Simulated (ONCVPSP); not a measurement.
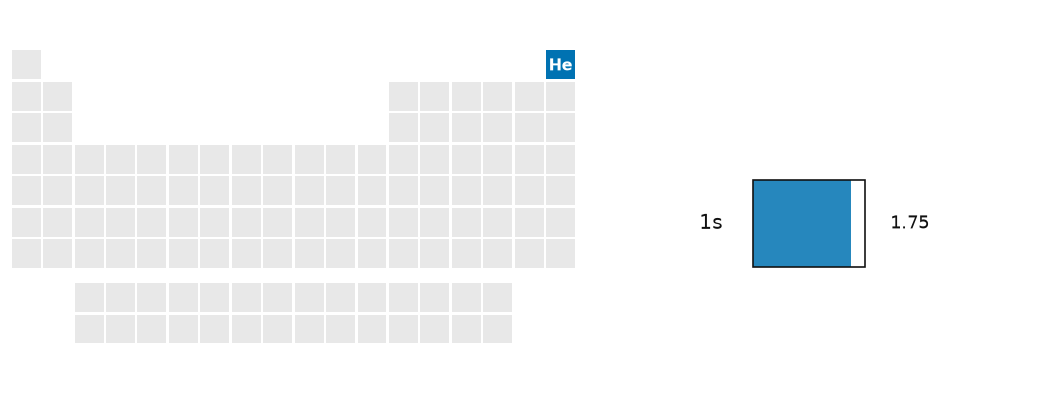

Left, the place of helium in the periodic table; right, the valence shells of the reference configuration: a box for each of the 2l + 1 orbitals, shaded by the share of the shell that is filled, with the electron count at the right.

## He: pseudopotential generation

- system: helium (He, Z = 2), core none, reference valence 1s1.75 (an ion of charge +0.25), valence charge 2.
- method: ONCV potential, PBE, scalar-relativistic, made with ONCVPSP 4.0.1

Results in brief:

- outcome: generated
- cutoffs needed: 66 Ha and 86 Ha (the cutoffs at which the residual kinetic energy of the hardest occupied pseudo-wave falls to 1 and 0.1 mHa per electron)
- ghost test: no bound ghost flagged; no localised positive-energy state flagged
- largest excitation error: +7.9 meV (all-electron minus pseudo) for 1s1, out of 3 test configurations
- range over which the phases arctan(r R′/R) at the test radius agree within 0.05 rad (a looser test near the poles than one of phase shifts): s: over the whole range computed; p: over the whole range computed; d: not judged, local potential alone; f: not judged, local potential alone
- hardware: 1 CPU thread, shared host
- wall time: 1.6 s

Remarks:

Warnings of the program, in the generation or the tests: wellstate: negative energy specified for n= 2 l= 0.

Input file:
```
# ATOM AND REFERENCE CONFIGURATION
# atsym  z   nc   nv     iexc    psfile
  He 2.00    0    1        4      upf
#
#   n    l    f
    1    0    1.75
#
# PSEUDOPOTENTIAL AND OPTIMIZATION
# lmax
    1
#
#   l,   rc,      ep,       ncon, nbas, qcut
    0    0.75    0.00    5    9   14.50
    1    0.70    0.08    4    8   10.70
#
# LOCAL POTENTIAL
# lloc, lpopt,  rc(5),   dvloc0
    4    4    0.55    2.00
#
# VANDERBILT-KLEINMAN-BYLANDER PROJECTORs
# l, nproj, debl
    0    2    0.15
    1    1    1.30
#
# MODEL CORE CHARGE
# icmod, fcfact, rcfact
    0    0.00    0.00
#
# LOG DERIVATIVE ANALYSIS
# epsh1, epsh2, depsh
   -2.00    5.00    0.02
#
# OUTPUT GRID
# rlmax, drl
    6.00    0.01
#
# TEST CONFIGURATIONS
# ncnf
    3
# nvcnf
#   n    l    f
    1
    1    0    2.00
#
    1
    1    0    1.00
#
    1
    1    0    1.50
#
```

Command:
```bash
oncvpsp.x < He.dat > He.out
```

Log (extracts):
```
ONCVPSP  (Optimized Norm-Conservinng Vanderbilt PSeudopotential)
scalar-relativistic version 4.0.1

#   n    l    f        energy (Ha)
    1    0    1.75    -7.7307241E-01

Reference configufation results
  iterations    29
  all-electron total energy (Ha)   -2.72435783D+00

Begin loop to  construct optimized pseudo wave functions
and semi-local pseudopoentials for all angular momenta

WARNING wellstate: negative energy specified for n= 2 l=  0
WARNING scattering state with energy  0.25000000
WARNING will be used for the first projector

   Wellstate for l =  0  n =  2
     eigenvalue =   0.2500
     asymptotic potential =   0.7500
     half-point radius =  4.2060

Calculating optimized projector #   1

 for l=   0

    Fraction of norm inside rc  0.478345
    Optimizing pswf for qcut=  14.47 a_B^-1,  ecut= 104.72 Ha
    Residual kinetic energy error=  8.29D-06 Ha

    Energy error per electron        Cutoff
         Ha          eV             Ha
         0.01000     0.27211       42.34
         0.00100     0.02721       66.22
         0.00010     0.00272       85.58
         0.00001     0.00027      102.84

Calculating optimized projector #   2

 for l=   0

    Fraction of norm inside rc  0.069726
    Optimizing pswf for qcut=  14.47 a_B^-1,  ecut= 104.72 Ha
    Residual kinetic energy error=  1.77D-06 Ha

    Energy error per electron        Cutoff
         Ha          eV             Ha
         0.01000     0.27211       25.08
         0.00100     0.02721       50.92
         0.00010     0.00272       74.08
         0.00001     0.00027       92.61

   Wellstate for l =  1  n =  2
     eigenvalue =   0.0800
     asymptotic potential =   0.5800
     half-point radius =  8.6756

Calculating optimized projector #   1

 for l=   1

    Fraction of norm inside rc  0.002054
    Optimizing pswf for qcut=  10.71 a_B^-1,  ecut=  57.30 Ha
    Residual kinetic energy error=  5.07D-07 Ha

    Energy error per electron        Cutoff
         Ha          eV             Ha
         0.01000     0.27211        1.10
         0.00100     0.02721        4.78
         0.00010     0.00272       13.99
         0.00001     0.00027       31.45

Construct Vanderbilt / Kleinmman-Bylander projectors

B matrix Hermiticity error, ll=   0
   1   2    2.5411E-05

  Orthonormal projector coefficients -8.6271E+00 -2.3624E+00

Pseudoatom total energy   -2.721115

Diagnostic tests using Vanderbilt-Kleinman-Bylander pseudopotentials
  1 or more projectors used as specified by nproj input data

   l    rcore       rmatch      e in        delta e   norm test  slope test

   0   0.7525286   0.7753770  -0.7730724  -0.0000142   1.0000265   1.0000467
   0   0.7525286   0.7753770   0.2500000  -0.0000057   1.0000739   1.0000739

   1   0.7004018   0.7216675   0.0800000   0.0000217   1.0000007   1.0000007

 Testing for bound ghosts
   n   l    E NL Schr. Eq   E Basis Diag.   E Cutoff

   1   0       -0.773087       -0.701727    613.43

   2   1       -0.009971        1.465888    446.29

 Testing for highly-localized positive-energy ghosts
       l    <radius>/rc     E Basis Diag.   E Cutoff

Test configuration 0

   n   l     f        eae           eps        diff
   1   0  1.7500   -0.77307241   -0.77308664   -1.42D-05

    Total energies and differences
      AE_ref= -2.72435783D+00  AE_tst= -2.72435783D+00  dif=  0.00D+00
      PS_ref= -2.72111485D+00  PS_tst= -2.72111485D+00  dif= -4.44D-14
      PSP excitation error=  4.44D-14

Test configuration 1

   n   l     f        eae           eps        diff
   1   0  2.0000   -0.57930928   -0.57941984   -1.11D-04

    Total energies and differences
      AE_ref= -2.72435783D+00  AE_tst= -2.89307390D+00  dif= -1.69D-01
      PS_ref= -2.72111485D+00  PS_tst= -2.88984892D+00  dif= -1.69D-01
      PSP excitation error=  1.80D-05

Test configuration 2

   n   l     f        eae           eps        diff
   1   0  1.0000   -1.43799912   -1.43697561    1.02D-03

    Total energies and differences
      AE_ref= -2.72435783D+00  AE_tst= -1.90214675D+00  dif=  8.22D-01
      PS_ref= -2.72111485D+00  PS_tst= -1.89919424D+00  dif=  8.22D-01
      PSP excitation error=  2.90D-04

Test configuration 3

   n   l     f        eae           eps        diff
   1   0  1.5000   -0.98198678   -0.98180344    1.83D-04

    Total energies and differences
      AE_ref= -2.72435783D+00  AE_tst= -2.50527560D+00  dif=  2.19D-01
      PS_ref= -2.72111485D+00  PS_tst= -2.50205081D+00  dif=  2.19D-01
      PSP excitation error=  1.82D-05
```

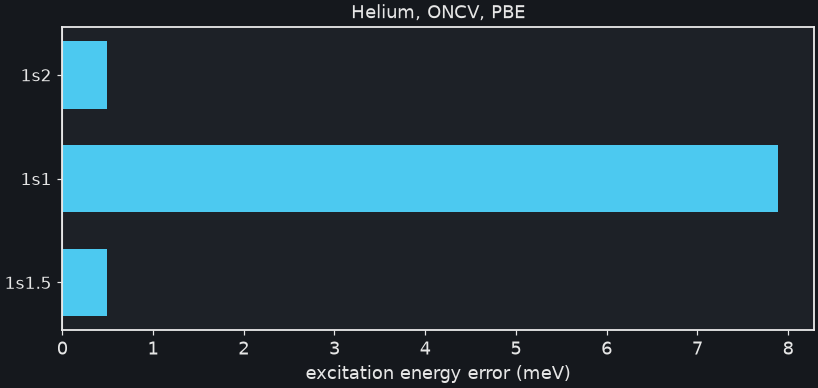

Errors, all-electron minus pseudo, of the energies of valence configurations relative to the unpolarised reference 1s1.75.

- Worst configuration: 1s1 (charge +1): the error is +7.9 meV on an all-electron energy of +22.37 eV relative to the reference, or 0.035 %.
- Errors in meV: 1s2: +0.5; 1s1: +7.9; 1s1.5: +0.5.

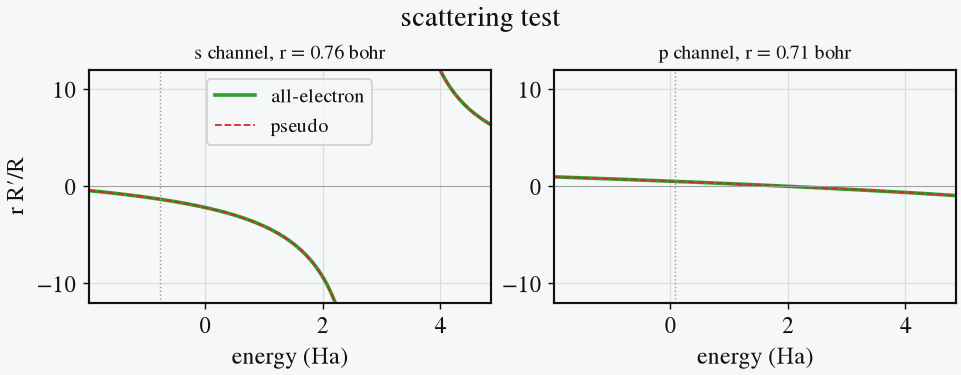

Logarithmic derivatives r R′/R at the test radius against energy, all-electron atom (solid) and pseudo-atom (dashed). Here R(r) is the radial function. The dotted line marks the reference energy of the channel. Not drawn: d: not judged; f: not judged.

- Zeros of the logarithmic derivative: s: all-electron nowhere, pseudo nowhere; p: all-electron 1.9 Ha, pseudo 1.9 Ha.
- Ghost states: the plot shows none: pseudo and all-electron curves have the same branches in all channels drawn. The separate test gives: no bound ghost flagged; no localised positive-energy state flagged.

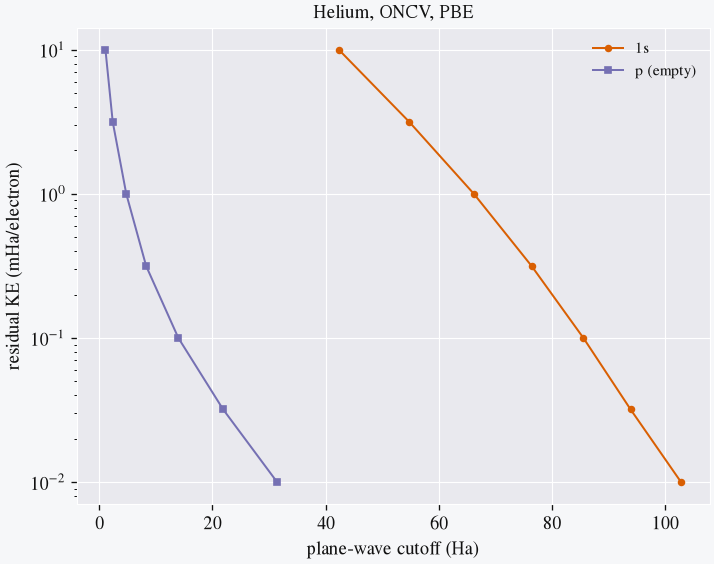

Residual kinetic energy of the pseudo-waves (the first of each channel, and further valence shells) beyond the plane-wave cutoff, as the generator prints it.

- Hardest wave at 1 mHa per electron: 1s, with rc = 0.75 bohr and qcut = 14.5 1/bohr. The optimisation minimises, but can't always remove, the kinetic energy above qcut²/2 = 105.1 Ha, and a larger rc would as a rule soften the wave at some cost in transferability.
- Cutoffs for 1 mHa per electron: 1s: 66 Ha; p (empty): 4.8 Ha.
- Cutoffs for the occupied states: 66 Ha for 1 mHa and 86 Ha for 0.1 mHa per electron. The first is set by 1s.
